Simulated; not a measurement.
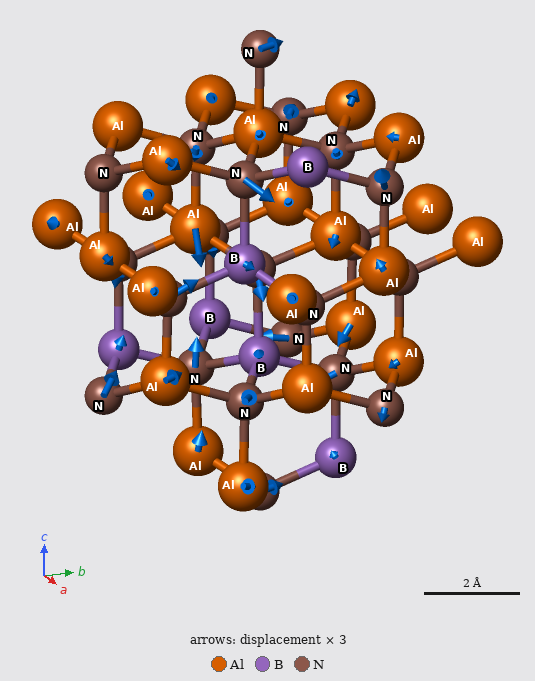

A relaxation of solid Al39B9N48 (a generated structure). The starting structure is drawn; blue arrows show the displacements (the part carried along by the change of the cell is left out), magnified 3 times.

Style: ball-and-stick. Shown: the atoms within 5.0 Å of the atom that moves most (axes of the cell of the calculation (origin shifted)), slightly off an axis.

Level of theory: DFT, PBEsol, PAW, plane waves. Settings: plane-wave cutoff 420 eV; k-point mesh 1 × 1 × 1; mesh shifted by (0.25, 0.25, 0.25); no spin polarisation; cell relaxed at fixed alpha, beta, gamma; force threshold 0.03 eV/Å; at most 80 steps.

> What did the optimiser do to the structure, and how much energy did it gain?

After 5 accepted moves (7 points after the start) the energy has fallen by 160 meV per atom. Largest force component: 4.1 eV/Å at the start, 0.004 eV/Å at the end. The pressure goes from 7.36 to −0.01 GPa. The SCF was repeated twice at an unchanged geometry on a basis and grid sized afresh for the cell, which shifted the energy by 0.2 meV per atom at most. The largest moves relative to the cell, 0.29 Å, are those of N atoms. Largest moves by element: N 0.29 Å, Al 0.28 Å, B 0.16 Å. The drawn cell changes as follows: a 9.015 → 9.066 Å (+0.6 %), b 10.410 → 10.422 Å (+0.1 %), c 9.671 → 9.673 Å (0.0 %); the volume changes by +0.7 %. Some distances before and after: B–N 1.889 → 1.594 Å, B–N 1.833 → 1.567 Å, B–N 1.846 → 1.596 Å, B–N 1.901 → 1.664 Å. Bond angles that change, for instance: B–N–B 107.4° → 121.3°, B–N–B 107.2° → 119.2°, Al–N–Al 111.0° → 100.5°. The space group stays P1 (No. 1). The run took 11 s on 1 × NVIDIA H100 80GB HBM3 with 4 threads of AMD EPYC 7R13 Processor, peak memory 1.4 GiB.
